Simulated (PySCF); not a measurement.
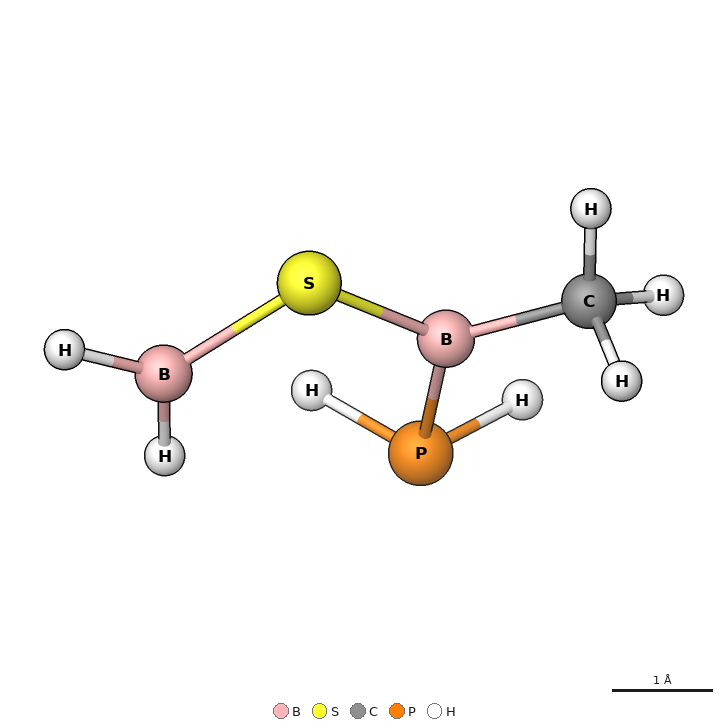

Rendered structure (ball-and-stick style). Every bond is drawn as one stick, whatever its order.

The geometry was computed by an optimisation with PBE0-D3(BJ)/def2-SVP. No frequency run is at hand to confirm it as a minimum.

Count the atoms of each element.

CH7B2PS, 12 atoms: 1 carbon, 7 hydrogen, 2 boron, 1 phosphorus and 1 sulfur.

Write the SMILES.

BSB(C)P

Name functional groups in it.

Among them: B–H bond.

How many bonds of each kind are drawn?

3 C–H, 2 B–S, 2 B–H, 2 P–H, 1 C–B, 1 B–P.

More results for the same structure follow; atom numbers are the same in all pictures, views and colours differ.

## Geometry

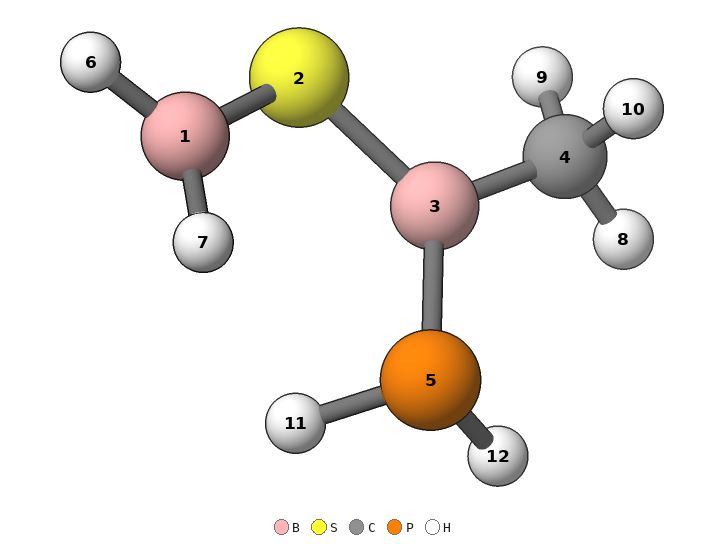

No frequency run is at hand to confirm it as a minimum.

List the bonds and their lengths.

```
  bond  length (Å)   order
 B1–S2       1.787  single
 B1–H6       1.204  single
 B1–H7       1.204  single
 S2–B3       1.839  single
 B3–C4       1.567  single
 B3–P5       1.908  single
 C4–H8       1.099  single
 C4–H9       1.101  single
C4–H10       1.107  single
P5–H11       1.420  single
P5–H12       1.423  single
```

## NMR shielding

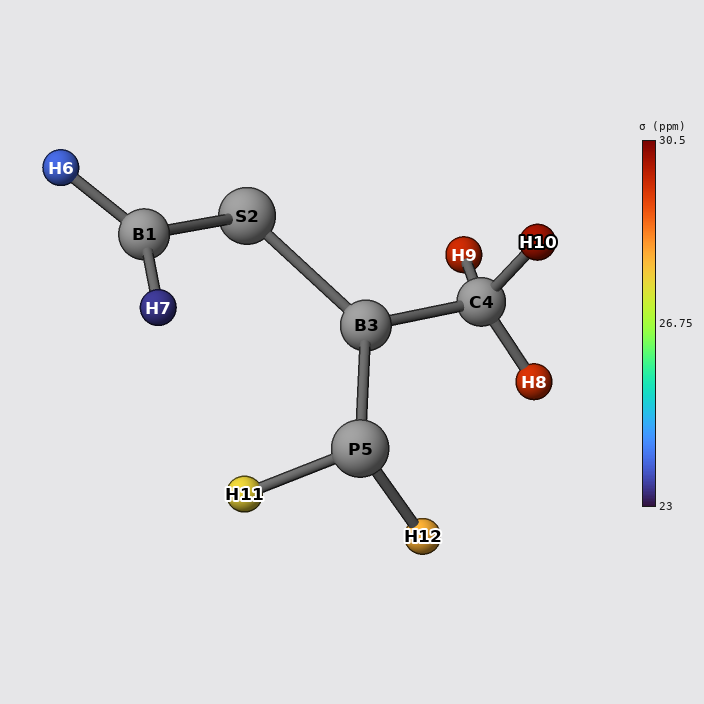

Atoms are coloured by their isotropic NMR shieldings (H only, the others grey). No frequency run is at hand to confirm it as a minimum. Level of theory: GIAO BP86/pcSseg-2 NMR shielding, non-relativistic, gas phase (PySCF 2.14.0).

Which H atom is the most shielded (lowest chemical shift)?

H10 (30.04 ppm).

Which H atom is the least shielded (highest chemical shift)?

H7 (23.42 ppm).

How wide is the range of H shifts?

6.62 ppm.

Give the isotropic NMR shieldings of the H atoms atom by atom.

| atom | σ (ppm) |
| --- | --- |
| H6 | 23.94 |
| H7 | 23.42 |
| H8 | 29.52 |
| H9 | 29.63 |
| H10 | 30.04 |
| H11 | 27.64 |
| H12 | 28.10 |

## Dipole moment

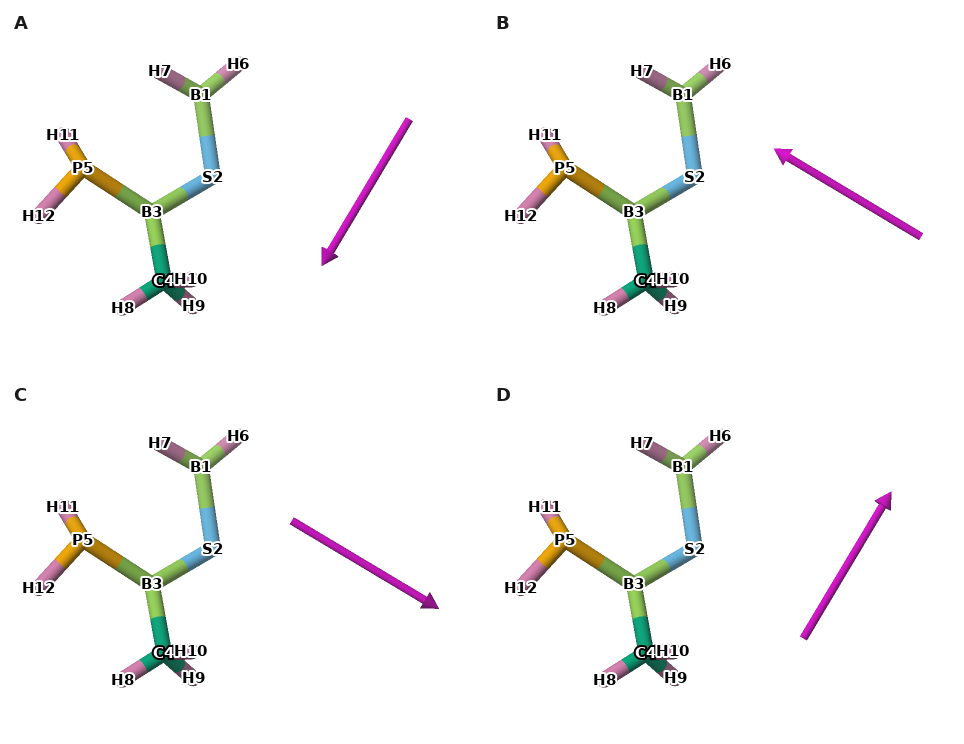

The same molecule four times, each with an arrow. No frequency run is at hand to confirm it as a minimum. Level of theory: BLYP/pcSseg-2, gas phase (PySCF 2.14.0).

Which arrow points along the dipole moment, from the negative to the positive end?

A. The dipole moment is 1.18 D; it points from the side of H6 to the side of H8 (the outermost atoms at the two ends).

## Charges

The questions are on Mulliken charges. No frequency run is at hand to confirm it as a minimum. Method: PBE0/6-31G, gas phase (PySCF 2.14.0).

Give the Mulliken charges atom by atom.

| atom | value (e) |
| --- | --- |
| B1 | −0.06 |
| S2 | 0.05 |
| B3 | 0.01 |
| C4 | −0.69 |
| P5 | 0.04 |
| H6 | 0.01 |
| H7 | 0.01 |
| H8 | 0.18 |
| H9 | 0.20 |
| H10 | 0.20 |
| H11 | 0.03 |
| H12 | 0.02 |

## Quadrupole coupling

No frequency run is at hand to confirm it as a minimum. Electric field gradients from the ground-state density, PBE0/STO-3G (PySCF 2.14.0), non-relativistic apart from any core potentials.

Give the largest field-gradient component, the quadrupole coupling constant and the asymmetry for 11B at B1 (Q = 40.59 mb), 33S at S2 (Q = −67.81 mb), 11B at B3 (Q = 40.59 mb), 2H at H6 (Q = 2.86 mb), 2H at H7 (Q = 2.86 mb).

```
atom  V_zz (a.u.)  e²qQ/h (MHz)     η
  B1        0.345          3.29  0.46
  S2        1.989         −31.7  0.54
  B3        0.315          3.00  0.46
  H6        0.174         0.117  0.10
  H7        0.172         0.116  0.08
```

Mulliken values depend strongly on the basis set and can even reverse the polarity of a bond.

Wall time of the runs with 12 atoms in the input: PBE0/STO-3G NMR shielding, 2.3 s; PBE0/6-31G NMR shielding, 4.7 s; PBE0-D3(BJ)/def2-SVP geometry optimisation, 18 s; BP86/pcSseg-2 NMR shielding, 33 s; BLYP/pcSseg-2 NMR shielding, 34 s. They ran on one thread of Intel Xeon 6975P-C. Each time covers all that its run computed. The hosts were shared with other jobs, which can slow a run.
